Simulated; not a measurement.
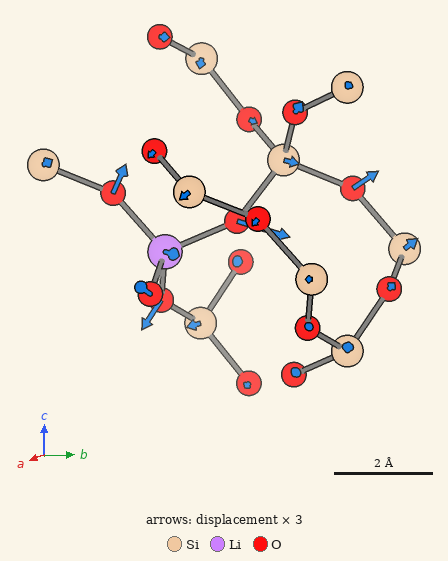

A relaxation of a defect cell of composition Si23LiO48 (cell charge −1). The starting structure is drawn; blue arrows show the displacements, 3 times their true length.

The picture is a ball-and-stick view of the atoms within 4.2 Å of the atom that moves most (axes of the cell of the calculation (origin shifted)), seen slightly off an axis.

Method: DFT, PBEsol, PAW, plane waves. (plane-wave cutoff 420 eV; k-point mesh 1 × 1 × 1; mesh shifted by (0.25, 0.25, 0.25); no spin polarisation; atoms relaxed in a fixed cell; force threshold 0.03 eV/Å; at most 80 steps)

**Which element moves most?**

Oxygen: up to 0.39 Å, against 0.18 Å for lithium.

**What did the optimiser do to the structure, and how much energy did it gain?**

The largest moves, 0.39 Å, are those of O atoms. By element the largest moves are O 0.39 Å, Li 0.18 Å, Si 0.14 Å. The cell stays as it was. Near-neighbour distances that change, for instance: Li–O 1.595 → 1.839 Å, Li–O 1.609 → 1.821 Å, Li–O 1.631 → 1.822 Å, O–Si 1.642 → 1.590 Å. Bond angles that change, for instance: Si–O–Li 144.6° → 130.9°, Si–O–Li 143.0° → 130.6°, O–Li–O 110.1° → 102.8°. After 6 geometry steps the energy has fallen by 2.147 eV per cell of the calculation. Largest force component: 3.3 eV/Å at the start, 0.017 eV/Å at the end. The run took 15 s on 1 × NVIDIA GB300 Max-Q with 8 threads of Arm Neoverse-V2, peak memory 1.8 GiB.

Limits of the set-up: the cell is charged, on a uniform background, and energies carry no finite-size correction.
